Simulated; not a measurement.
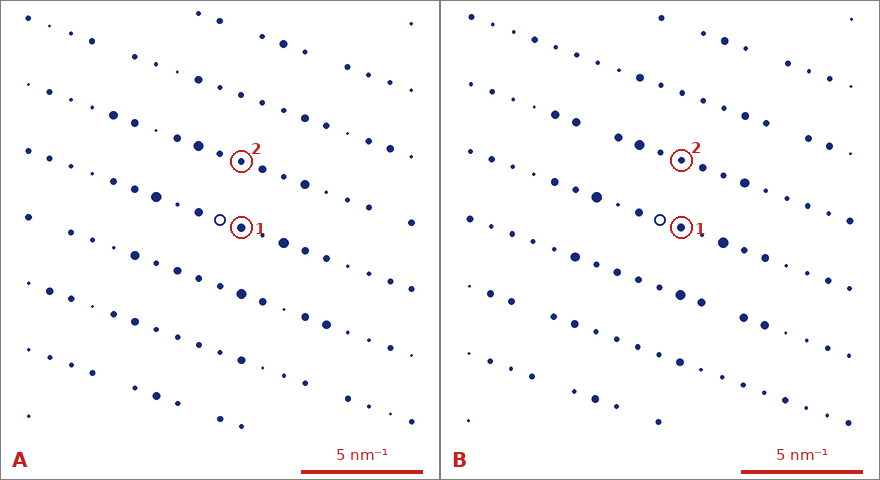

Kinematic electron diffraction patterns (300 kV, B = 0.5 Å², same scale) along [010] of the run's own cell, for the start and the end of one relaxation of Rb2Zn2P with DFT PBE, scalar-relativistic, plane waves, PAW. k mesh 12×12×4. The start is a generated model structure, and the relaxation ends in the nearest stationary point of its symmetry, not necessarily the ground state. Spot 1 is 0 0 -1 and spot 2 is -1 0 0 in both.

Start structure:

```
Rb Zn P
1.0
     4.36967    0.00000    0.00000
    -2.18483    3.78424    0.00000
     0.00000    0.00000   10.73376
Rb Zn P
2 2 1
Direct
  0.33333 0.66667 0.70243
  0.66667 0.33333 0.29757
  0.33333 0.66667 0.06706
  0.66667 0.33333 0.93294
  0.00000 0.00000 0.00000
```

### Which pattern belongs to the start structure, and which to the relaxed one?

B is the start: its cell gives d(1) = 10.734 Å, d(2) = 3.784 Å and an angle of 90.0°. A is the relaxed structure, with d(1) = 10.614 Å (-1.1 %), d(2) = 3.853 Å (+1.8 %) and 90.0°.

### Name reflections whose intensity changes strongly on relaxation.

1 0 7 fades out of sight; 0 0 4 goes from 13 to 26 % of the strongest spot.

### Summarise the relaxation behind the change.

The volume changed by +2.5 % to 36.39 Å³ an atom; with the mean shift removed, the atoms moved by up to 0.08 Å relative to the cell; the space group stayed P-3m1 (No. 164); the free energy fell by 2.7 meV an atom. Relaxed cell: a = 4.449 Å, b = 4.449 Å, c = 10.614 Å, α = 90.00°, β = 90.00°, γ = 120.00°.

The PBE cell relaxation behind this (5 atoms in its input) took 2.5 min on one thread of Arm Neoverse V1, with a peak memory of 0.58 GiB. The command was `dft run input.yaml --threads 1 --pin off --max-ram 2560MiB --backend cpu --events-out ev --progress --plain --runs-dir out`. The host was shared, so the time is rough. The program was a development build.
